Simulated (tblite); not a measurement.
## Dissociation calculation, with input and output: Ge3H7ClO

- system: Ge3H7ClO, SMILES [Cl][GeH]([GeH3])[O][GeH3]
- method: GFN2-xTB, U-SCC, GBSA solvent methanol (tblite 0.8.0)

The geometry comes from this level: GFN2-xTB.

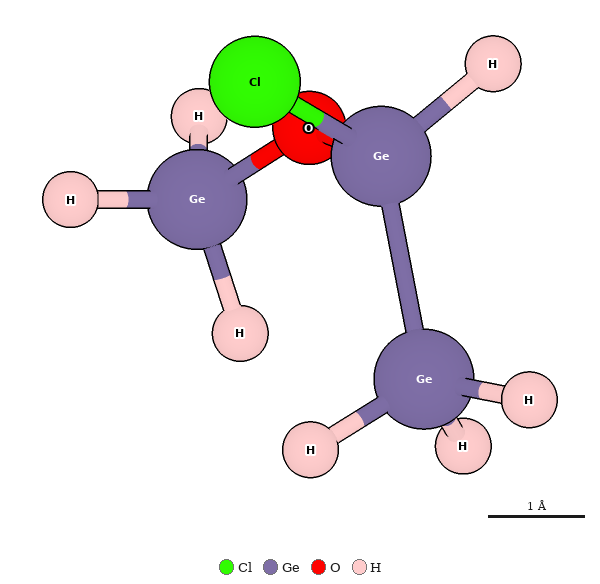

Fig. 1: The input geometry (ball-and-stick view, seen at a tilt). Sticks mark near contacts.

Input (run.py)
```python
# GFN2-xTB bond snapping energies
import json
import numpy as np
from tblite.interface import Calculator
from rdkit import Chem

mol = Chem.MolFromMolFile("molecule.sdf", removeHs=False, sanitize=False)
symbols = [a.GetSymbol() for a in mol.GetAtoms()]
numbers = np.array([a.GetAtomicNum() for a in mol.GetAtoms()])
positions = mol.GetConformer().GetPositions() / 0.52917721

def run(atoms, charge, uhf):
    calc = Calculator("GFN2-xTB", numbers[atoms], positions[atoms], charge=charge, uhf=uhf)
    calc.set("verbosity", 0)
    calc.add("spin-polarization", 1.0)
    calc.add("gbsa-solvation", "methanol")
    return calc.singlepoint()

wfn = run(list(range(len(numbers))), 0, 0)
a, b = [0, 1, 2, 5, 6, 7, 8], [3, 4, 9, 10, 11]  # atoms on either side of the bond
channels = [[0, 1, 0, 1], [1, 0, -1, 0], [-1, 0, 1, 0]]  # charge and unpaired electrons of a, then of b
print(f"whole molecule: E = {wfn.get('energy'):.8f} Eh")
print("fragment a:", " ".join(symbols[i] for i in a), "  fragment b:", " ".join(symbols[i] for i in b))
de = []
for qa, na, qb, nb in channels:
    ea, eb = run(a, qa, na).get("energy"), run(b, qb, nb).get("energy")
    de.append(float(ea + eb - wfn.get("energy")))
    print(f"a({qa:+d}, {na}) + b({qb:+d}, {nb}): E(a) = {ea:.6f}, E(b) = {eb:.6f} Eh, snapping energy {de[-1] * 627.5095:.3f} kcal/mol")
out = {k: np.asarray(wfn.get(k)).tolist() for k in ("energy", "gradient", "charges", "dipole", "orbital-energies", "orbital-occupations")}
out.update(symbols=symbols, positions=(positions * 0.529177210903).tolist(), snap=de)
json.dump(out, open("results.json", "w"))
```

File molecule.sdf
```

     RDKit          3D

 12 11  0  0  0  0  0  0  0  0999 V2000
   -2.5132    1.4741    0.2562 Cl  0  0  0  0  0  0  0  0  0  0  0  0
   -0.6869    0.7268    0.9724 Ge  0  0  1  0  0  4  0  0  0  0  0  0
   -0.6373   -1.6751    1.0882 Ge  0  0  0  0  0  4  0  0  0  0  0  0
    0.5469    1.3408   -0.1297 O   0  0  0  0  0  0  0  0  0  0  0  0
    1.2415    0.9088   -1.6634 Ge  0  0  0  0  0  4  0  0  0  0  0  0
   -0.3258    1.5344    2.2202 H   0  0  0  0  0  0  0  0  0  0  0  0
    0.7493   -2.2444    1.0028 H   0  0  0  0  0  0  0  0  0  0  0  0
   -1.4325   -2.3157   -0.0130 H   0  0  0  0  0  0  0  0  0  0  0  0
   -1.2210   -2.1765    2.3743 H   0  0  0  0  0  0  0  0  0  0  0  0
    0.1789    0.9898   -2.7190 H   0  0  0  0  0  0  0  0  0  0  0  0
    1.7816   -0.4928   -1.5552 H   0  0  0  0  0  0  0  0  0  0  0  0
    2.3185    1.9299   -1.8338 H   0  0  0  0  0  0  0  0  0  0  0  0
  2  1  1  0
  3  2  1  0
  4  2  1  0
  5  4  1  0
  2  6  1  1
  7  3  1  0
  8  3  1  0
  9  3  1  0
 10  5  1  0
 11  5  1  0
 12  5  1  0
M  END
$$$$
```

Launch command:
```bash
python run.py
```

Output
```
whole molecule: E = -18.07874209 Eh
fragment a: Cl Ge Ge H H H H   fragment b: O Ge H H H
a(+0, 1) + b(+0, 1): E(a) = -10.464643, E(b) = -7.440653 Eh, snapping energy 108.839 kcal/mol
a(+1, 0) + b(-1, 0): E(a) = -10.111846, E(b) = -7.823553 Eh, snapping energy 89.949 kcal/mol
a(-1, 0) + b(+1, 0): E(a) = -10.753366, E(b) = -6.969180 Eh, snapping energy 223.516 kcal/mol
```

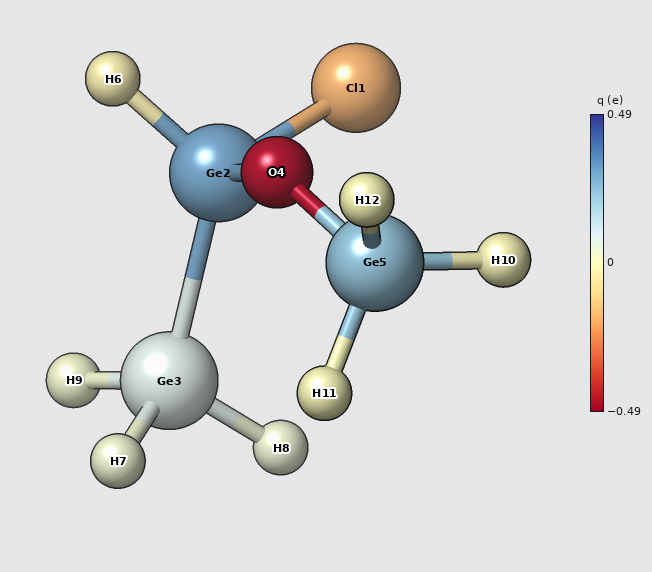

Fig. 2: Mulliken charges, as the colour of each atom (ball-and-stick view, seen at an oblique angle; atoms are numbered from 1 in the order of the input). By element: Cl −0.19, Ge +0.08 to +0.31, O −0.47 and H −0.03 to +0.03 e.

Summary

| quantity | value |
| --- | --- |
| outcome | converged |
| total energy | −18.078742 hartree |
| basis functions | 47 |
| largest force | 0.303 eV/Å |
| HOMO | −11.30 eV |
| LUMO | −5.42 eV |
| dipole moment | 2.65 D |
| hardware | 1 thread of Intel Xeon @ 2.50GHz (Skylake/Cascade Lake), 189 GiB of memory available, shared host |
| wall time | 1.1 s |
| peak memory | 0.069 GiB |
